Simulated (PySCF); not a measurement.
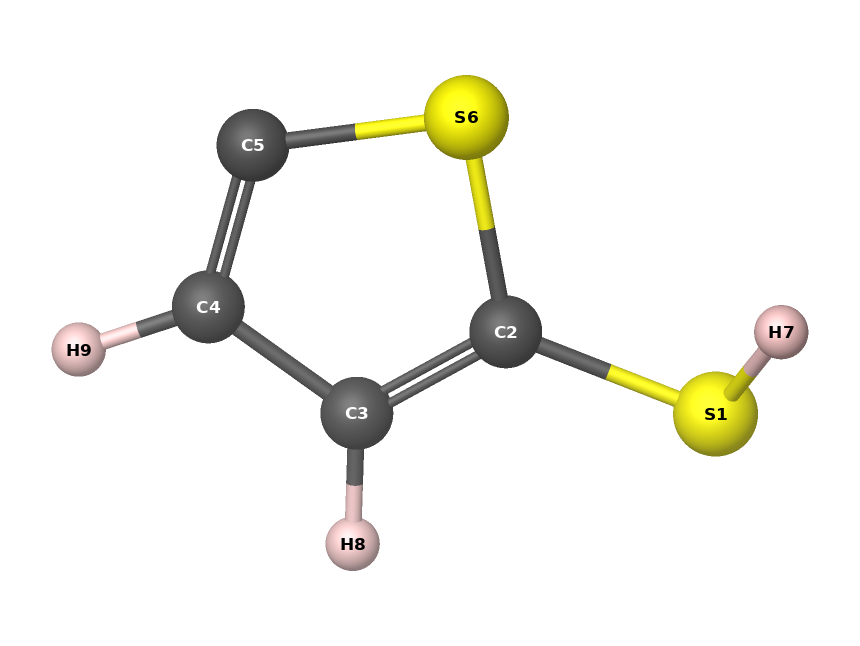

The species is neutral and a spin doublet. Computed geometry: GFN2-xTB optimisation. No frequency run is at hand to confirm it as a minimum. Level of theory: UKS B3LYP, pcH-1 on C H S, non-relativistic (PySCF 2.14.0).

Give the isotropic hyperfine couplings (Fermi-contact term alone) of S1, C2, C3, C4, C5, S6, H7, H8, H9.

```tsv
atom	isotope	a_iso (MHz)
S1	33S	−0.1
C2	13C	29.1
C3	13C	47.7
C4	13C	19.1
C5	13C	489.0
S6	33S	45.3
H7	1H	−3.0
H8	1H	8.5
H9	1H	37.4
```

The PySCF run behind this (9 atoms in its input) took 36 s of wall time on one thread of Arm Neoverse V1, with a peak memory of 0.76 GiB. The host was shared with other jobs.
